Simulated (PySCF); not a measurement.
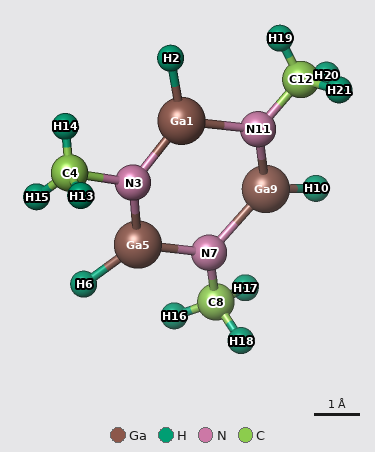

This is the input geometry for a relaxation of C3H12Ga3N3. A ball-and-stick model, seen at a tilt.

The start comes from GFN2-xTB. Its atoms were then displaced at random by about 0.03 Å.

These are results of PySCF 2.14.0, density-fitted response routines, PBE0-D3(BJ)/def2-SVP geometry optimisation, gas phase, not measurements.

```xyz
21

Ga    0.8546    1.5056   -0.5346
H     1.5699    2.9084   -0.7216
N     1.5184   -0.0520   -0.9786
C     3.0297   -0.0575   -1.5460
Ga    0.8597   -1.6353   -0.3035
H     1.7191   -2.9058   -0.2083
N    -0.8283   -1.5898    0.4050
C    -1.4043   -2.8137    0.8969
Ga   -1.6593    0.0489    0.8963
H    -2.8755    0.0732    1.8570
N    -0.9497    1.5807    0.1745
C    -1.5502    2.8809    0.4644
H     2.8018   -0.1359   -2.6550
H     3.4155    0.8755   -1.2801
H     3.4983   -0.9405   -1.1360
H    -0.6677   -3.5029    1.2221
H    -2.0711   -2.5957    1.7876
H    -2.1076   -3.2867    0.1670
H    -0.8193    3.6490    0.5501
H    -2.2116    2.8429    1.3982
H    -2.3093    3.1668   -0.3850
```

Where does the relaxation end?

Over 8 geometry steps the energy falls by 1.014 eV. H10 moves most after the best rigid fit: 0.27 Å. Largest moves by element: H 0.27 Å, N 0.18 Å, C 0.14 Å, Ga 0.10 Å. Among the contacts that change: N3–C4 1.614 → 1.457 Å, Ga1–N11 1.940 → 1.838 Å, Ga1–N3 1.750 → 1.838 Å, C12–H21 1.175 → 1.106 Å. Among the angles between lasting bonds that change: N3–C4–H13 99.0° → 112.7°, H14–C4–H15 118.3° → 106.5°, N3–C4–H14 104.7° → 112.0°.

History of the run:

| step | E − E(0), eV |
| --- | --- |
| 0 | 0.0000 |
| 1 | -0.8682 |
| 2 | -0.9657 |
| 3 | -0.9869 |
| 4 | -0.9978 |
| 5 | -1.0113 |
| 6 | -1.0128 |
| 7 | -1.0135 |
| 8 | -1.0136 |

Final geometry:

```xyz
21

Ga    0.7986    1.5936   -0.5263
H     1.5097    2.9343   -0.9011
N     1.6080   -0.0303   -0.8221
C     2.8960   -0.0608   -1.5024
Ga    0.8626   -1.6184   -0.2713
H     1.6284   -2.9711   -0.4396
N    -0.7887   -1.5503    0.5355
C    -1.4141   -2.7959    0.9601
Ga   -1.6614    0.0356    0.8545
H    -3.0181    0.0695    1.6309
N    -0.8554    1.5840    0.2759
C    -1.5464    2.8499    0.4805
H     2.7979   -0.1668   -2.5991
H     3.4793    0.8601   -1.3266
H     3.5263   -0.9004   -1.1606
H    -0.6694   -3.5536    1.2620
H    -2.0803   -2.6497    1.8283
H    -2.0293   -3.2579    0.1653
H    -0.8420    3.6918    0.6012
H    -2.1762    2.8375    1.3874
H    -2.2122    3.1146   -0.3623
```

The end point in the same view:

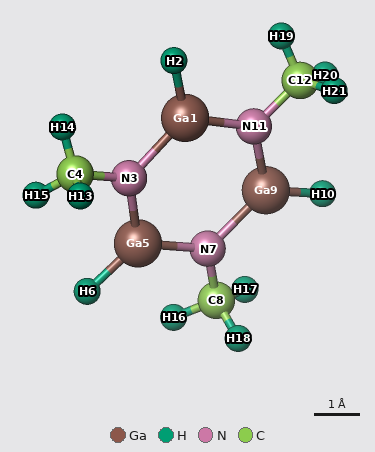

Run time: the PBE0-D3(BJ)/def2-SVP geometry optimisation behind this (21 atoms in its input) took 5.8 min on 2 threads of Intel Xeon Platinum 8259CL, with a peak memory of 2 GiB. The host was shared with other jobs.
